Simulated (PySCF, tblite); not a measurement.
**C₆H₈O₂Se: geometry, infrared bands and NMR shifts**

Aim: predict the infrared bands and NMR shifts of C₆H₈O₂Se (`COC(=O)[C@@H]1C=C[Se]C1`).

Computed with tblite 0.8.0 and PySCF 2.14.0, with density-fitted response routines of our own, on a single molecule in the gas phase. Atoms count from 0, in the outputs and in this text.

## Step 1: Starting geometry

17 atoms, charge 0, multiplicity 1; geometry from: force field or distance geometry start.

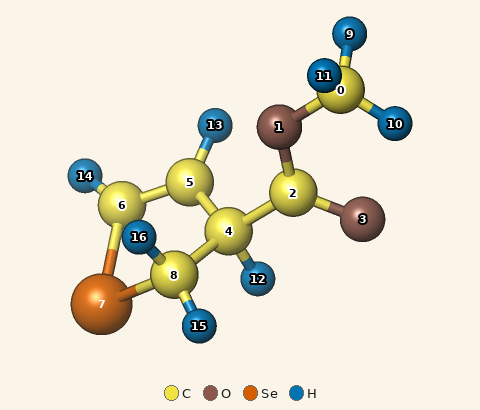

As it starts; carbon yellow, oxygen brown, selenium orange, hydrogen blue, atoms numbered; sticks join atoms by distance.

## Step 2: Relaxing the molecule with GFN2-xTB

The job: settings as JSON, then the geometry in Å.

```
{"job": {"kind": "relax", "xc": "GFN2-xTB", "basis": "xTB"}, "charge": 0, "multiplicity": 1}
C      2.921400    -0.271400     0.543300
O      1.510700    -0.013600     0.538600
C      0.695200    -0.433500    -0.508400
O      1.213000    -1.037400    -1.508400
C     -0.777100    -0.163600    -0.488600
C     -1.138100     1.234600    -0.433700
C     -2.372900     1.548200    -0.105900
Se    -3.263000    -0.166100     0.188500
C     -1.497300    -1.024700     0.512600
H      3.378500     0.725300     0.380400
H      3.197000    -0.911800    -0.314000
H      3.292700    -0.657200     1.509800
H     -1.156700    -0.534100    -1.493900
H     -0.398500     2.054900    -0.650200
H     -2.807800     2.532700    -0.007900
H     -1.530300    -2.084700     0.265100
H     -1.273700    -0.785500     1.563000
```

The run is started by

```console
OMP_NUM_THREADS=1 python probes_run.py task.json out
```

The driver reads the jobs from task.json and runs them one after another.

Output:

```text
step      E/eV     max force
  0    -766.62323    5.266
  1    -766.99053    5.364
  2    -767.18304    1.472
  3    -767.26399    1.065
  4    -767.39020    0.755
  5    -767.41252    0.561
  6    -767.43412    0.389
  7    -767.45460    0.307
  8    -767.46821    0.312
  9    -767.47813    0.182
 10    -767.48322    0.222
 11    -767.48782    0.259
 12    -767.49255    0.253
 13    -767.49810    0.205
 14    -767.50390    0.177
 15    -767.50994    0.180
 16    -767.51646    0.193
 17    -767.52316    0.183
 18    -767.52899    0.181
 19    -767.53429    0.185
 20    -767.54032    0.200
 21    -767.54838    0.269
 22    -767.55975    0.305
 23    -767.57258    0.340
 24    -767.58329    0.316
 25    -767.59105    0.202
 26    -767.59694    0.181
 27    -767.60192    0.163
 28    -767.60591    0.157
 29    -767.60866    0.137
 30    -767.61071    0.118
 31    -767.61238    0.151
 32    -767.61438    0.131
 33    -767.61618    0.113
 34    -767.61869    0.110
 35    -767.62013    0.104
 36    -767.62195    0.103
 37    -767.62289    0.070
 38    -767.62359    0.070
 39    -767.62419    0.086
 40    -767.62495    0.082
 41    -767.62571    0.080
 42    -767.62642    0.078
 43    -767.62709    0.065
 44    -767.62779    0.069
 45    -767.62852    0.067
 46    -767.62924    0.065
 47    -767.62990    0.054
 48    -767.63051    0.054
 49    -767.63111    0.077
 50    -767.63169    0.058
 51    -767.63222    0.060
 52    -767.63269    0.052
 53    -767.63311    0.053
 54    -767.63364    0.064
 55    -767.63434    0.076
 56    -767.63511    0.062
 57    -767.63569    0.054
 58    -767.63604    0.076
 59    -767.63637    0.080
 60    -767.63676    0.061
 61    -767.63767    0.061
 62    -767.63812    0.057
 63    -767.63873    0.050
 64    -767.63897    0.029
 65    -767.63907    0.080
 66    -767.63932    0.049
 67    -767.63952    0.025
 68    -767.63989    0.031
 69    -767.64009    0.048
 70    -767.64042    0.085
 71    -767.64111    0.135
 72    -767.64251    0.156
 73    -767.64424    0.178
 74    -767.64528    0.215
 75    -767.64199    0.439
 76    -767.65098    0.129
 77    -767.65375    0.143
 78    -767.66026    0.477
 79    -767.66628    0.166
 80    -767.67699    0.234
 81    -767.66579    1.172
 82    -767.68458    0.136
 83    -767.68770    0.275
 84    -767.69310    0.242
 85    -767.69549    0.564
 86    -767.70205    0.230
 87    -767.70664    0.139
 88    -767.71044    0.210
 89    -767.71389    0.164
 90    -767.71709    0.147
 91    -767.71942    0.124
 92    -767.72107    0.198
 93    -767.72258    0.080
 94    -767.72348    0.129
 95    -767.72433    0.095
 96    -767.72509    0.083
 97    -767.72672    0.099
 98    -767.72786    0.090
 99    -767.72945    0.102
100    -767.73120    0.080
101    -767.73274    0.077
102    -767.73388    0.095
103    -767.73483    0.062
104    -767.73562    0.070
105    -767.73638    0.062
106    -767.73715    0.062
107    -767.73789    0.060
108    -767.73865    0.067
109    -767.73951    0.078
110    -767.74049    0.068
111    -767.74138    0.068
112    -767.74196    0.057
113    -767.74227    0.034
114    -767.74244    0.033
115    -767.74255    0.032
116    -767.74264    0.024
117    -767.74273    0.022
118    -767.74282    0.019
119    -767.74289    0.020
120    -767.74295    0.025
121    -767.74305    0.033
122    -767.74320    0.043
123    -767.74342    0.042
124    -767.74366    0.036
125    -767.74391    0.037
126    -767.74415    0.030
127    -767.74436    0.033
128    -767.74450    0.029
129    -767.74458    0.032
130    -767.74466    0.036
131    -767.74479    0.039
132    -767.74495    0.040
133    -767.74509    0.028
134    -767.74517    0.018
135    -767.74521    0.015
136    -767.74525    0.015
137    -767.74529    0.014
138    -767.74531    0.009
```

Along the way: (not every step is listed)

| step | energy from step 0 (eV) | largest force (eV/Å) |
| --- | --- | --- |
| 0 | 0.0000 | 5.2664 |
| 1 | -0.3673 | 5.3641 |
| 2 | -0.5598 | 1.4722 |
| 3 | -0.6408 | 1.0651 |
| 4 | -0.7670 | 0.7553 |
| 5 | -0.7893 | 0.5614 |
| 6 | -0.8109 | 0.3888 |
| 7 | -0.8314 | 0.3072 |
| 8 | -0.8450 | 0.3122 |
| 20 | -0.9171 | 0.1996 |
| 32 | -0.9911 | 0.1313 |
| 44 | -1.0046 | 0.0691 |
| 56 | -1.0119 | 0.0625 |
| 68 | -1.0167 | 0.0306 |
| 80 | -1.0538 | 0.2343 |
| 92 | -1.0978 | 0.1976 |
| 104 | -1.1124 | 0.0700 |
| 116 | -1.1194 | 0.0241 |
| 128 | -1.1213 | 0.0285 |
| 133 | -1.1219 | 0.0283 |
| 134 | -1.1219 | 0.0184 |
| 135 | -1.1220 | 0.0154 |
| 136 | -1.1220 | 0.0152 |
| 137 | -1.1221 | 0.0136 |
| 138 | -1.1221 | 0.0093 |

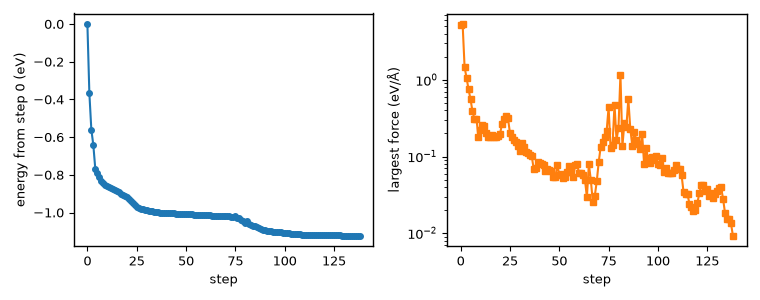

Energy and force, step by step.

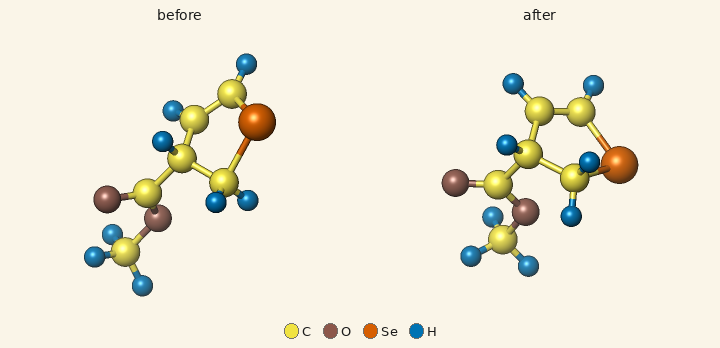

The geometry before (left) and after (right).

Close pairs (by a distance rule), those that changed most:

| bond | before (Å) | after (Å) | change (Å) |
| --- | --- | --- | --- |
| C2–O3 | 1.278 | 1.202 | -0.076 |
| C6–Se7 | 1.954 | 1.888 | -0.066 |
| C4–C5 | 1.445 | 1.509 | +0.064 |
| O1–C2 | 1.392 | 1.333 | -0.059 |
| C5–H13 | 1.126 | 1.077 | -0.048 |
| C4–H12 | 1.137 | 1.092 | -0.044 |
| C2–C4 | 1.497 | 1.523 | +0.027 |
| C0–H11 | 1.105 | 1.087 | -0.018 |

The final coordinates are the input of the step that follows.

## Step 3: Vibrational analysis with GFN2-xTB

The job: settings as JSON, then the geometry in Å.

```
{"job": {"kind": "ir", "xc": "GFN2-xTB", "basis": "xTB"}, "charge": 0, "multiplicity": 1}
C      2.433609    -0.056124     0.872428
O      1.060450    -0.257947     0.572167
C      0.728242    -0.362771    -0.714462
O      1.512319    -0.336086    -1.624541
C     -0.784700    -0.446906    -0.872342
C     -1.209486     1.000135    -0.912771
C     -1.602787     1.527503     0.240042
Se    -1.687576     0.307982     1.678269
C     -1.458647    -1.106928     0.321222
H      2.713564     0.979255     0.667589
H      3.053000    -0.719070     0.265121
H      2.551130    -0.276270     1.930474
H     -1.008563    -0.963333    -1.808682
H     -1.098007     1.557868    -1.827563
H     -1.877452     2.555078     0.406060
H     -2.455933    -1.465964     0.055649
H     -0.876158    -1.924392     0.741431
```

Output:

```text
mode    cm-1     km/mol
  1      37.6      0.08
  2      55.6      4.62
  3      73.5      1.23
  4     117.6      0.71
  5     211.4      4.48
  6     220.7      5.26
  7     299.8      3.29
  8     327.3      8.24
  9     385.5      1.01
 10     476.7      5.98
 11     542.1     17.12
 12     605.7      1.04
 13     652.0      5.68
 14     685.5     24.03
 15     744.7     29.15
 16     784.0     19.84
 17     818.7     15.65
 18     837.0      1.80
 19     880.9     16.11
 20     961.9     16.11
 21    1022.5      3.17
 22    1049.7      3.42
 23    1084.3      1.92
 24    1092.8     55.80
 25    1123.1      2.91
 26    1148.0     19.79
 27    1179.3    111.47
 28    1192.8     48.57
 29    1203.6     19.57
 30    1237.1     84.77
 31    1262.9      7.18
 32    1384.8      8.47
 33    1429.0      2.34
 34    1442.2      8.18
 35    1461.3      4.78
 36    1613.0     25.59
 37    1778.7    523.40
 38    2947.6     16.13
 39    2965.7     19.68
 40    2980.4     11.72
 41    2990.6     14.20
 42    3005.9     12.31
 43    3044.7      4.89
 44    3096.9      2.73
 45    3110.2     19.32
```

Which atoms move in the most intense modes:

| cm⁻¹ | km/mol | atoms |
| --- | --- | --- |
| 686 | 24.0 | C2 59 % |
| 745 | 29.1 | H14 26 %, H13 22 %, C6 19 %, C5 16 % |
| 1093 | 55.8 | O1 25 %, H16 17 %, H12 14 %, C0 13 % |
| 1179 | 111.5 | C2 23 %, H16 19 %, C4 13 %, C8 13 % |
| 1193 | 48.6 | H15 38 %, C4 19 % |
| 1237 | 84.8 | H12 15 %, H13 14 %, C2 12 %, C4 11 % |
| 1613 | 25.6 | C5 53 %, C6 42 % |
| 1779 | 523.4 | C2 63 %, O3 36 % |

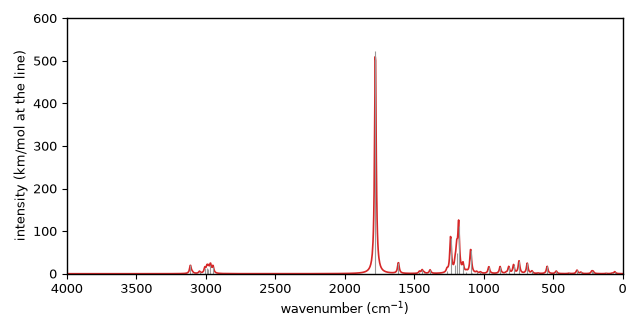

The infrared spectrum from these modes, unscaled. Lines are broadened to a width of 14 cm⁻¹ (Lorentzian).

## Step 4: Shielding tensors: PBE0/pcSseg-1

Settings changed since step 3:

```diff
@@ -1,2 +1,2 @@
-{"job": {"kind": "ir", "xc": "GFN2-xTB", "basis": "xTB"}, "charge": 0, "multiplicity": 1}
+{"job": {"kind": "nmr", "xc": "PBE0", "basis": "pcSseg-1"}, "charge": 0, "multiplicity": 1}
 C      2.433609    -0.056124     0.872428
```

Level: GIAO PBE0/pcSseg-1 NMR shielding, non-relativistic, gas phase.

Output:

```text
coarse grid: 68552 points
cycle   1  E = -2784.2624583232  dE =  5.462e-01  |g| = 1.095e+00  |ddm| = 3.978e+00
cycle   2  E = -2783.9673092353  dE =  2.951e-01  |g| = 1.598e+00  |ddm| = 1.703e+00
cycle   3  E = -2784.3915837649  dE = -4.243e-01  |g| = 3.779e-01  |ddm| = 1.350e+00
cycle   4  E = -2784.4134933218  dE = -2.191e-02  |g| = 1.516e-01  |ddm| = 3.339e-01
cycle   5  E = -2784.4174102811  dE = -3.917e-03  |g| = 2.771e-02  |ddm| = 1.071e-01
cycle   6  E = -2784.4175266777  dE = -1.164e-04  |g| = 5.821e-03  |ddm| = 1.823e-02
cycle   7  E = -2784.4175316576  dE = -4.980e-06  |g| = 2.314e-03  |ddm| = 7.708e-03
final grid: 145720 points
cycle   8  E = -2784.4176016354  dE =  2.515e-06  |g| = 3.947e-03  |ddm| = 7.385e-03
cycle   9  E = -2784.4175935127  dE =  8.123e-06  |g| = 7.024e-03  |ddm| = 1.155e-02
cycle  10  E = -2784.4176057182  dE = -1.221e-05  |g| = 6.314e-04  |ddm| = 7.013e-03
cycle  11  E = -2784.4176058079  dE = -8.972e-08  |g| = 1.005e-04  |ddm| = 5.438e-04
cycle  12  E = -2784.4176058095  dE = -1.577e-09  |g| = 2.309e-05  |ddm| = 7.537e-05
cycle  13  E = -2784.4176058096  dE = -1.055e-10  |g| = 6.367e-06  |ddm| = 2.129e-05
converged SCF energy = -2784.4176058096

GIAO shielding tensors (ppm)
atom      isotropic    diamagn.    paramagn.     s11        s22        s33       span
  0 C      134.824     242.399    -107.575    101.080    122.488    180.903     79.824
  1 O      159.132     402.208    -243.076    -10.635    226.923    261.108    271.743
  2 C       10.181     251.370    -241.188    -84.101     49.246     65.399    149.499
  3 O      -91.957     402.185    -494.142   -364.931   -204.455    293.515    658.446
  4 C      128.995     248.108    -119.114    115.919    127.214    143.852     27.933
  5 C       59.424     254.604    -195.180    -34.146     85.562    126.856    161.002
  6 C       41.380     252.971    -211.591    -56.046     47.053    133.134    189.180
  7 Se    1353.995    2997.287   -1643.291    873.657   1142.812   2045.517   1171.860
  8 C      146.880     245.850     -98.970    109.881    161.703    169.056     59.175
  9 H       28.321      28.469      -0.149     23.869     26.111     34.981     11.113
 10 H       27.393      27.965      -0.572     23.357     25.380     33.442     10.085
 11 H       28.003      28.075      -0.072     23.538     26.591     33.881     10.343
 12 H       27.968      31.067      -3.099     24.073     26.199     33.633      9.561
 13 H       26.055      31.340      -5.286     22.658     25.418     30.089      7.431
 14 H       24.911      29.998      -5.087     23.021     24.261     27.451      4.430
 15 H       28.160      28.774      -0.614     21.101     26.819     36.561     15.460
 16 H       28.615      29.670      -1.054     25.092     25.841     34.914      9.822
```

Run time: 35 s. Hardware: 1 thread of Arm Neoverse V2, shared host; peak memory 0.9 GiB.

Shifts follow as δ = σ(reference) − σ, with reference shieldings (ppm) from runs at the same level and on the same kind of geometry: ¹H TMS 31.72, ¹³C TMS 186.9, ¹⁷O H2O 336.1, ⁷⁷Se Me2Se 1758. The references are single molecules in the gas phase, so shifts against H2O, NH3, PH3, H3PO4 or CFCl3 are not on the usual liquid scales and can be off by tens of ppm. Atoms listed in one row are averaged.

| atoms | environment | σ (ppm) | δ (ppm) |
| --- | --- | --- | --- |
| C2 | ester carbonyl carbon | 10.2 | 176.7 |
| C6 | alkene CH | 41.4 | 145.5 |
| C5 | alkene CH | 59.4 | 127.5 |
| C4 | sp3 CH α to a carbonyl | 129.0 | 57.9 |
| C0 | methyl carbon bonded to O | 134.8 | 52.1 |
| C8 | sp3 CH2 bonded to Se | 146.9 | 40.0 |
| H14 | hydrogen on an alkene CH | 24.91 | 6.81 |
| H13 | hydrogen on an alkene CH | 26.05 | 5.66 |
| H9, H10, H11 | hydrogen on a methyl carbon bonded to O | 27.91 | 3.81 |
| H12 | hydrogen on an sp3 CH α to a carbonyl | 27.97 | 3.75 |
| H15 | hydrogen on an sp3 CH2 bonded to Se | 28.16 | 3.56 |
| H16 | hydrogen on an sp3 CH2 bonded to Se | 28.62 | 3.10 |
| O3 | ester carbonyl oxygen | -92.0 | 428.0 |
| O1 | ester alkoxy oxygen | 159.1 | 176.9 |
| Se7 | selenium bonded to 2 C, in a 5-membered ring | 1354 | 404 |

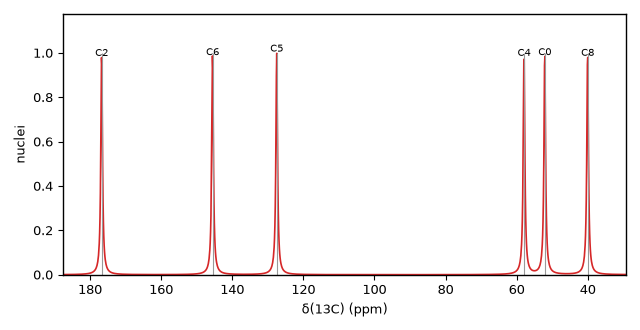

¹³C lines at the computed shifts, without couplings. Lines are broadened to a width of 0.55 ppm (Lorentzian).

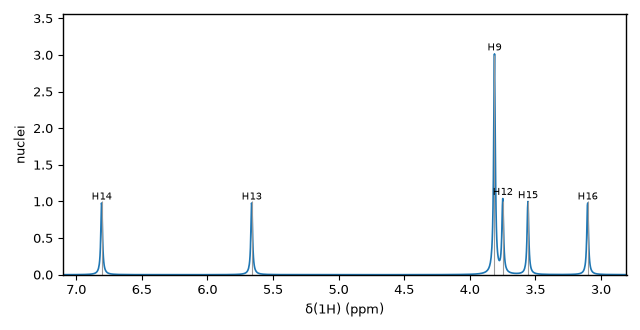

¹H lines at the computed shifts, without couplings. Lines are broadened to a width of 0.01 ppm (Lorentzian).

The run also stored atomic charges by several schemes (e):

| atoms | Mulliken | IAO | Hirshfeld | ESP fit |
| --- | --- | --- | --- | --- |
| C0 | -0.03 | -0.22 | -0.03 | -0.36 |
| O1 | -0.46 | -0.34 | -0.08 | -0.14 |
| C2 | 0.52 | 0.52 | 0.21 | 0.63 |
| O3 | -0.41 | -0.47 | -0.27 | -0.53 |
| C4 | -0.31 | -0.16 | -0.04 | -0.14 |
| C5 | -0.08 | -0.19 | -0.07 | -0.10 |
| C6 | -0.14 | -0.29 | -0.08 | -0.35 |
| Se7 | -0.01 | 0.20 | 0.05 | -0.04 |
| C8 | -0.15 | -0.36 | -0.08 | -0.30 |

Mulliken charges:

C0 -0.03; O1 -0.46; C2 0.52; O3 -0.41; C4 -0.31; C5 -0.08; C6 -0.14; Se7 -0.01; C8 -0.15; H9 0.12; H10 0.12; H11 0.13; H12 0.15; H13 0.11; H14 0.12; H15 0.16; H16 0.15

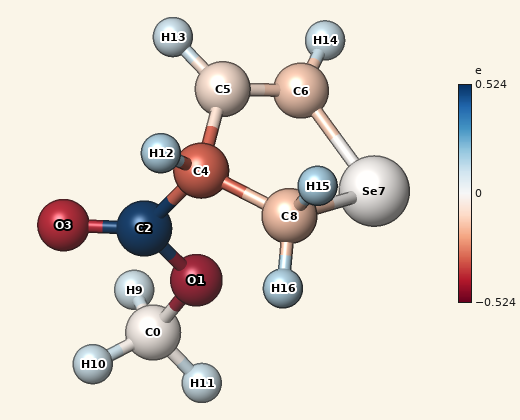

Mulliken charges, as colours on the atoms.

Mayer bond orders: C0–O1 0.87, O1–C2 1.10, C2–O3 1.95, C2–C4 0.91, C4–C5 1.00, C5–C6 1.77, C6–Se7 1.08, Se7–C8 0.99, C8–C4 1.00.

Ring of atoms C4, C5, C6, Se7, C8: NICS(0) -5.2, NICS(1) -2.9, NICS(1)zz -3.9 ppm (means of both faces).

## Step 5: What came out

| quantity | value |
| --- | --- |
| strongest single infrared mode (GFN2-xTB) | 1779 cm⁻¹, 523 km/mol |
| zero-point energy (GFN2-xTB) | 79.4 kcal/mol |
| ¹³C shifts against TMS (PBE0/pcSseg-1) | 176.7, 145.5, 127.5, 57.9, 52.1, 40.0 ppm |
| ¹H shifts against TMS (PBE0/pcSseg-1, means over atoms taken as alike) | 6.81, 5.66, 3.81, 3.75, 3.56, 3.10 ppm |
| ¹⁷O shifts against H2O (PBE0/pcSseg-1) | 428.0, 176.9 ppm |
| ⁷⁷Se shifts against Me2Se (PBE0/pcSseg-1) | 404 ppm |

**Reading.** Over 138 steps the energy fell by 1.122 eV; of the close pairs, C2–O3 changed most, 1.278 to 1.202 Å. No mode is imaginary among the 45: a minimum at this level. The strongest single mode, at 1779 cm⁻¹, moves mainly C2 and O3. Unscaled tight-binding wavenumbers are off by several per cent, some by more. Its intensities can rank the bands wrongly. At PBE0/pcSseg-1: The largest span, 1172 ppm, is at Se7, where the paramagnetic term is -1643 ppm. Spin-orbit coupling is left out, which matters for shieldings and couplings at and beside the heavy atoms.
